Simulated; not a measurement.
# STM images of Pt(322)

Constant-current images of Pt(322), simulated with PBE-D3(BJ), 22 × 6 k-points in the plane, at a sample bias of −0.7 V and +0.7 V. Heights count from the topmost atom.

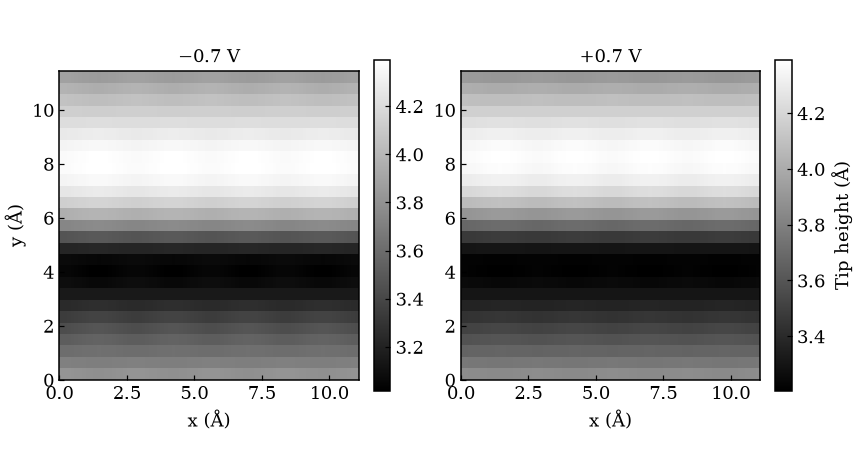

At −0.7 V, where electrons tunnel out of filled states of the sample, the tip stands highest along rows of Pt atoms, the edges of this face's steps, and its height varies by 1.38 Å. At +0.7 V, where electrons tunnel into empty states of the sample, the tip stands highest along rows of Pt atoms, the edges of this face's steps, and its height varies by 1.19 Å. Both polarities show the maximum at the same kind of site. The images rest on the density of states at the tip's centre (Tersoff–Hamann), without a real tip's shape or forces.

The run (SCF and DOS, PBE-D3(BJ), Pt, 19 atoms, k-mesh 22×6×1, cutoff 420 eV) took 5 min on 4 threads of AMD EPYC 9R14 (Zen 4), shared host.
